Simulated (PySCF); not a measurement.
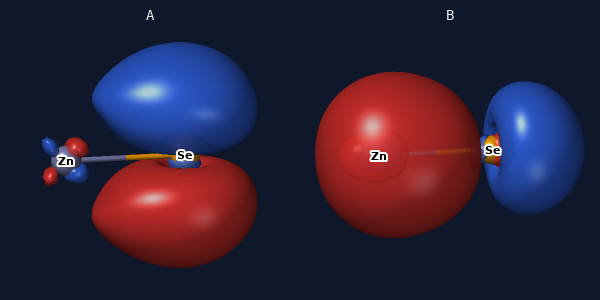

Figure. ZnSe (charge −1, doublet). Two frontier β-spin orbitals, each drawn at the value that holds 80 % of its norm (red and blue are the two phases), in no order; of a degenerate pair one member is drawn.

The calculation used PBE0/def2-TZVPPD, non-relativistic Hamiltonian with scalar-relativistic core potentials where named, at a bond length of 2.274 Å in PySCF 2.14.0.

Name the orbitals and rank them from lowest to highest energy.

Orbital B: σ, occupied in this spin, −2.79 eV; shared between the atoms (Zn 50 %, Se 50 %).
Orbital A: π, occupied in this spin, −0.88 eV; mainly on Se (90 %).
